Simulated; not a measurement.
Geometry relaxation, with input and output: AlBH$_{2}$F

AlBH$_{2}$F, multiplicity 2, computed with UKS PBE-D4/6-31G*.

It belongs to a series of runs on one base structure; here: end point B relaxed. Figures and captions count atoms from 1; the log counts them from 0 in places.

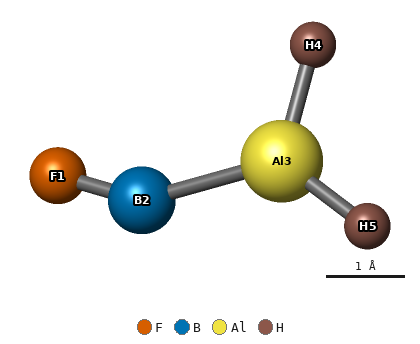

*The starting structure (ball-and-stick view, seen at an oblique angle; atoms are numbered from 1 in the order of the input). Sticks mark near contacts.*

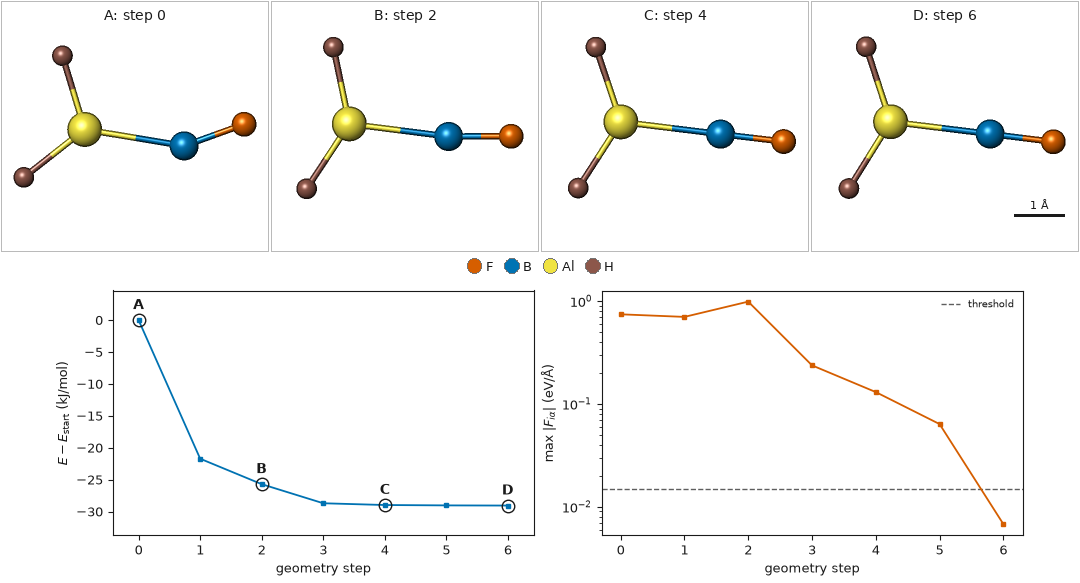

*Frames of the relaxation (ball-and-stick view, seen on its broad side) above the curves, on which the letters mark them (the first geometry is step 0 here and step 1 in the log).*

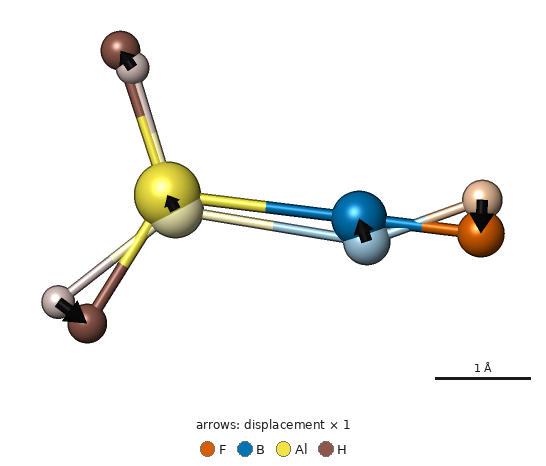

*Start (faint) and end (solid) with the displacements as black arrows, at true length (ball-and-stick view, seen on its broad side). The two geometries are laid on each other by the best rigid fit.*

Over 6 geometry steps the energy falls by 29.0 kJ/mol. Largest force component: 0.74 eV/Å at the start, 0.0068 eV/Å at the end. H5 moves most after the best rigid fit: 0.38 Å. Largest moves by element: H 0.38 Å, F 0.36 Å, B 0.25 Å, Al 0.18 Å. Distances before and after: Al3–H4 1.561 → 1.598 Å, Al3–H5 1.573 → 1.598 Å, B2–Al3 2.045 → 2.037 Å. Among the angles that change: F1–B2–Al3 150.8° → 179.6°, H4–Al3–H5 111.4° → 129.9°, B2–Al3–H5 132.5° → 115.0°. (Atoms are counted from 1 in the order of the input.)

The input and output of the run follow.

## Input file
```yaml
crystal:
  periodic: [false, false, false]
  atoms:
    - { symbol: F, position_ang: [0.84298, -1.22734, 2.06198] }
    - { symbol: B, position_ang: [0.11849, -0.8263, 1.06477] }
    - { symbol: Al, position_ang: [-0.16575, 0.37316, -0.5674] }
    - { symbol: H, position_ang: [1.01157, 1.33122, -0.92966] }
    - { symbol: H, position_ang: [-1.365, 0.53241, -1.57212] }
magnetization:
  spin_polarized: true
  initial_magnetization: 1
basis:
  gaussian: { orbitals: "6-31G*" }
hamiltonian:
  xc: pbe
  dispersion: d4
relax:
  f_tol: 0.015
  max_steps: 40
```

Command:
```bash
dft run input.yaml --threads 1 --pin off --max-ram 2048MiB --backend cpu --events-out ev --progress --plain --runs-dir out
```

## The program's output
```
The last accepted step is kept in [file] (removed where the run ends without a failure and the disk answers)
Engine: dft, x86_64-unknown-linux-gnu
Functional definition: PBE
  parameter kappa = 0.804
  parameter beta = 0.06672455060314922
  exchange = pbe_x(kappa = kappa, mu = beta*pi^2/3)
  correlation = pbe_c(beta = beta)
561 factors; their error is unknown
mean field evaluation 1: about -10011.7859 eV, gradient 1.4e1 eV
mean field evaluation 2: about -10010.8341 eV, gradient 2.2e1 eV
mean field evaluation 4: about -10013.0300 eV, gradient 5.4e-1 eV
mean field evaluation 8: about -10013.0328 eV, gradient 5.1e-2 eV
mean field evaluation 16: about -10013.0049 eV, gradient 3.7e-5 eV
mean field -10013.00489954 eV, -367.9711429995 hartree, gradient 3.7e-5 eV, S^2 0.753221; 1 other end points of the search recorded, 0 dependent functions left out
the calculation of the forces begins
reference -10013.00494154 eV, -367.9711445430 hartree; 15, 14 occupied and 38, 39 virtual orbitals, 561 factors
relax step   1: F+E_penalty+E_count = -10013.06870538 eV  Δ(F+E_penalty+E_count) = +0.000e0 eV  max|allowed force component| = 7.445e-1 eV/Å  Δτ_max = 0.0000 Å  (44 SCF iters, accepted)
these checks for a lower state are left out or cut short: starts, cluster_reference, orbital_swaps, neighbouring_geometries, increment
561 factors; their error is unknown
mean field -10013.22995593 eV, -367.9794136696 hartree, gradient 1.1e-5 eV, S^2 0.753110; 0 other end points of the search recorded, 0 dependent functions left out
the calculation of the forces begins
reference -10013.22999744 eV, -367.9794151949 hartree; 15, 14 occupied and 38, 39 virtual orbitals, 561 factors
relax step   2: F+E_penalty+E_count = -10013.29370372 eV  Δ(F+E_penalty+E_count) = -2.250e-1 eV  max|allowed force component| = 7.025e-1 eV/Å  Δτ_max = 0.1949 Å  (36 SCF iters, accepted)
these checks for a lower state are left out or cut short: starts, cluster_reference, orbital_swaps, neighbouring_geometries, increment
561 factors; their error is unknown
mean field evaluation 32: about -10013.2968 eV, gradient 3.9e-3 eV
mean field -10013.27082877 eV, -367.9809157186 hartree, gradient 2.2e-5 eV, S^2 0.752821; 0 other end points of the search recorded, 0 dependent functions left out
the calculation of the forces begins
reference -10013.27087035 eV, -367.9809172467 hartree; 15, 14 occupied and 38, 39 virtual orbitals, 561 factors
relax step   3: F+E_penalty+E_count = -10013.33505280 eV  Δ(F+E_penalty+E_count) = -4.135e-2 eV  max|allowed force component| = 9.891e-1 eV/Å  Δτ_max = 0.1997 Å  (34 SCF iters, accepted)
these checks for a lower state are left out or cut short: starts, cluster_reference, orbital_swaps, neighbouring_geometries, increment
561 factors; their error is unknown
mean field -10013.30222930 eV, -367.9820696667 hartree, gradient 1.9e-5 eV, S^2 0.752930; 0 other end points of the search recorded, 0 dependent functions left out
the calculation of the forces begins
reference -10013.30227051 eV, -367.9820711812 hartree; 15, 14 occupied and 38, 39 virtual orbitals, 561 factors
relax step   4: F+E_penalty+E_count = -10013.36603945 eV  Δ(F+E_penalty+E_count) = -3.099e-2 eV  max|allowed force component| = 2.373e-1 eV/Å  Δτ_max = 0.0928 Å  (30 SCF iters, accepted)
these checks for a lower state are left out or cut short: starts, cluster_reference, orbital_swaps, neighbouring_geometries, increment
561 factors; their error is unknown
mean field -10013.30525869 eV, -367.9821809947 hartree, gradient 1.1e-5 eV, S^2 0.752945; 0 other end points of the search recorded, 0 dependent functions left out
the calculation of the forces begins
reference -10013.30529957 eV, -367.9821824971 hartree; 15, 14 occupied and 38, 39 virtual orbitals, 561 factors
relax step   5: F+E_penalty+E_count = -10013.36888723 eV  Δ(F+E_penalty+E_count) = -2.848e-3 eV  max|allowed force component| = 1.305e-1 eV/Å  Δτ_max = 0.0581 Å  (31 SCF iters, accepted)
these checks for a lower state are left out or cut short: starts, cluster_reference, orbital_swaps, neighbouring_geometries, increment
561 factors; their error is unknown
mean field -10013.30577192 eV, -367.9821998556 hartree, gradient 2.1e-5 eV, S^2 0.752936; 0 other end points of the search recorded, 0 dependent functions left out
the calculation of the forces begins
reference -10013.30581283 eV, -367.9822013592 hartree; 15, 14 occupied and 38, 39 virtual orbitals, 561 factors
relax step   6: F+E_penalty+E_count = -10013.36950253 eV  Δ(F+E_penalty+E_count) = -6.153e-4 eV  max|allowed force component| = 6.374e-2 eV/Å  Δτ_max = 0.0147 Å  (31 SCF iters, accepted)
these checks for a lower state are left out or cut short: starts, cluster_reference, orbital_swaps, neighbouring_geometries, increment
561 factors; their error is unknown
mean field evaluation 64: about -10013.3061 eV, gradient 2.6e-5 eV
mean field -10013.30608527 eV, -367.9822113709 hartree, gradient 2.6e-5 eV, S^2 0.752941; 0 other end points of the search recorded, 0 dependent functions left out
the calculation of the forces begins
reference -10013.30612622 eV, -367.9822128758 hartree; 15, 14 occupied and 38, 39 virtual orbitals, 561 factors
relax step   7: F+E_penalty+E_count = -10013.36976719 eV  Δ(F+E_penalty+E_count) = -2.647e-4 eV  max|allowed force component| = 6.787e-3 eV/Å  Δτ_max = 0.0061 Å  (25 SCF iters, accepted)
561 factors; their error is unknown
mean field -10013.30608527 eV, -367.9822113709 hartree, gradient 2.6e-5 eV, S^2 0.752941; 3 other end points of the search recorded, 0 dependent functions left out
the calculation of the forces begins
reference -10013.30612622 eV, -367.9822128758 hartree; 15, 14 occupied and 38, 39 virtual orbitals, 561 factors
Total energy: -10013.36980814 eV, -367.9845531435 hartree
Atom 0 at     0.517246    -1.400364     2.045014 Å, force    -0.002030     0.006787    -0.006343 eV/Å
Atom 1 at     0.298996    -0.666967     1.003046 Å, force     0.000766    -0.004361     0.002915 eV/Å
Atom 2 at    -0.050370     0.497690    -0.630987 Å, force     0.003321    -0.004005    -0.000634 eV/Å
Atom 3 at     1.145128     1.480850    -1.028065 Å, force    -0.002835    -0.000036     0.001815 eV/Å
Atom 4 at    -1.468710     0.271941    -1.331437 Å, force     0.000778     0.001614     0.002247 eV/Å
Dipole moment:     0.053395    -0.180312     0.258248 e Å
```

## Trajectory as extended XYZ (Å, eV, eV/Å), 7 frames, from step=1 to step=7
```
5
Properties=species:S:1:pos:R:3:forces:R:3 step=1 energy=-10013.06870
F     0.8430   -1.2273    2.0620   -0.4067  -0.3201   0.1098
B     0.1185   -0.8263    1.0648    0.6961   0.5714  -0.2214
Al   -0.1658    0.3732   -0.5674   -0.5203  -0.1776  -0.1131
H     1.0116    1.3312   -0.9297    0.7445   0.2186   0.2251
H    -1.3650    0.5324   -1.5721   -0.5137  -0.2923  -0.0004
5
Properties=species:S:1:pos:R:3:forces:R:3 step=2 energy=-10013.29370
F     0.7639   -1.2612    2.0585   -0.5848   0.2148  -0.7025
B     0.1989   -0.7355    0.9959    0.6503  -0.1510   0.6740
Al   -0.1632    0.4331   -0.6328   -0.2067   0.0401  -0.1697
H     1.1526    1.3346   -0.8418   -0.0493  -0.0383   0.0001
H    -1.5100    0.4120   -1.5223    0.1905  -0.0656   0.1981
5
Properties=species:S:1:pos:R:3:forces:R:3 step=3 energy=-10013.33505
F     0.6089   -1.3202    2.0103    0.2413  -0.6628   0.9891
B     0.2501   -0.6784    0.9756   -0.1772   0.6180  -0.8887
Al   -0.1038    0.4990   -0.6423    0.0332  -0.1354   0.1749
H     1.1753    1.3980   -0.9161    0.0792   0.1434  -0.1170
H    -1.4883    0.2848   -1.3699   -0.1765   0.0369  -0.1583
5
Properties=species:S:1:pos:R:3:forces:R:3 step=4 energy=-10013.36604
F     0.5436   -1.3787    2.0405   -0.0639   0.1303  -0.1980
B     0.2900   -0.6674    0.9852    0.0641  -0.1599   0.2373
Al   -0.0750    0.5082   -0.6347    0.0733  -0.0354   0.0706
H     1.1629    1.4519   -0.9897   -0.0172   0.0423  -0.0529
H    -1.4793    0.2691   -1.3437   -0.0562   0.0228  -0.0570
5
Properties=species:S:1:pos:R:3:forces:R:3 step=5 energy=-10013.36889
F     0.5199   -1.3947    2.0547    0.0237  -0.0831   0.1041
B     0.3040   -0.6815    1.0019   -0.0320   0.1053  -0.1305
Al   -0.0523    0.4934   -0.6254   -0.0050   0.0155  -0.0131
H     1.1364    1.4815   -1.0321    0.0142  -0.0139   0.0189
H    -1.4658    0.2845   -1.3415   -0.0009  -0.0238   0.0206
5
Properties=species:S:1:pos:R:3:forces:R:3 step=6 energy=-10013.36950
F     0.5173   -1.3979    2.0448    0.0033  -0.0132   0.0149
B     0.2990   -0.6677    1.0013    0.0084  -0.0254   0.0410
Al   -0.0485    0.4923   -0.6289   -0.0155   0.0443  -0.0637
H     1.1411    1.4807   -1.0279    0.0123   0.0023   0.0046
H    -1.4665    0.2757   -1.3317   -0.0086  -0.0081   0.0031
5
Properties=species:S:1:pos:R:3:forces:R:3 step=7 energy=-10013.36977
F     0.5172   -1.4004    2.0450   -0.0020   0.0068  -0.0063
B     0.2990   -0.6670    1.0030    0.0008  -0.0044   0.0029
Al   -0.0504    0.4977   -0.6310    0.0033  -0.0040  -0.0006
H     1.1451    1.4808   -1.0281   -0.0028   0.0000   0.0018
H    -1.4687    0.2719   -1.3314    0.0008   0.0016   0.0022
```

## Key numbers

- outcome: converged
- total energy: −10013.3698 eV
- mean-field energy: −10013.3061 eV
- ⟨S²⟩: 0.753
- largest force (length of the vector) at the end: 0.010 eV/Å
- hardware: 1 thread of Intel Xeon (Granite Rapids), 16 GiB of memory available, shared host
- wall time: 8 s
- peak memory: 0.16 GiB
